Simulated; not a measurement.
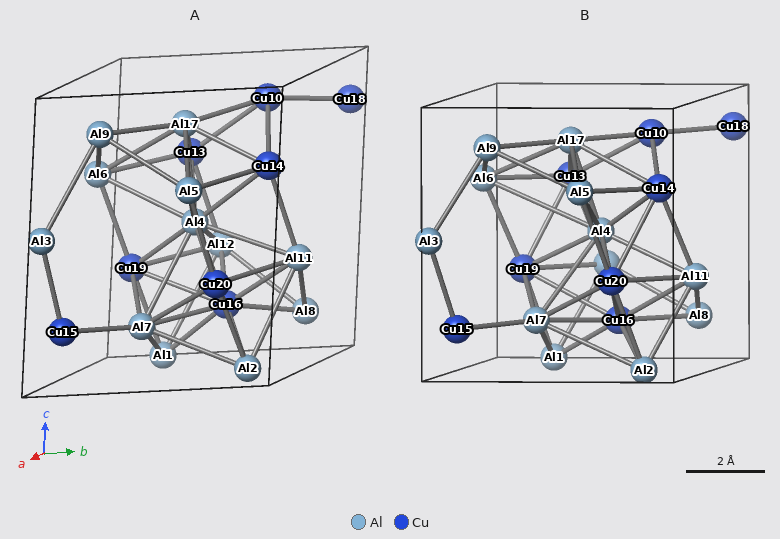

Two geometries of crystalline Al₃Cu₂ (a generated structure, set up in P1) (coarse preliminary run), drawn at one scale. One is the start of a relaxation, the other its converged end. The picture is a ball-and-stick view of the cell of the calculation (origin shifted), seen slightly off an axis.

All numbers below come from DFT PBE, scalar-relativistic, plane waves, PAW. (plane-wave cutoff 420 eV; k-point mesh 4 × 4 × 3; occupations gaussian; smearing width 0.1 eV; no spin polarisation; cell and atoms relaxed; force threshold 0.04 eV/Å; at most 25 steps)

Q: Which geometry has the lower energy?

A: Structure B is the relaxed one. Case: Al and Cu exchanged on 1 pairs of sites drawn at random in a supercell of the crystal, relaxed further on a centred mesh. The largest move relative to the cell is that of Al4, 0.52 Å along [−1 1 0]. Largest moves by element: Al 0.52 Å, Cu 0.24 Å. The volume changes by −0.7 %, with a 6.463 → 6.588 Å (+1.9 %), b 6.438 → 6.587 Å (+2.3 %), c 7.782 → 7.149 Å (−8.1 %), α 84.4° → 89.7°, β 97.8° → 90.3°, γ 106.4° → 100.4°. Among the contacts that change: Al3–Al8 3.733 → 3.018 Å, Cu14–Cu20 3.478 → 2.773 Å, Cu15–Cu18 3.518 → 2.840 Å, Cu16–Al17 3.468 → 2.804 Å. The space group (tolerance 0.01 Å) goes from P1 (No. 1) to Cm (No. 8). Over 12 accepted moves (15 points after the start) the energy falls by 18.9 meV per atom. Largest force component: 0.15 eV/Å at the start, 0.014 eV/Å at the end. Pressure: 0.30 GPa at the start and −0.07 GPa at the end. The line search rejected the trial step at point 6 of the run. At 2 points the geometry stayed and the basis and grid were re-selected for the new cell (energy shift of 0.8 meV per atom at most each time).

Cost: the PBE cell relaxation behind this (20 atoms in its input) took 4.3 min of wall time on 4 threads of Intel Xeon 6975P-C (Granite Rapids), with a peak memory of 1.5 GiB. Launch command: `dft run input.yaml --threads 4 --pin off --max-ram 9216MiB --backend cpu --events-out ev --progress --plain --runs-dir out`. The host was shared, so the time is rough. The program was a development build.
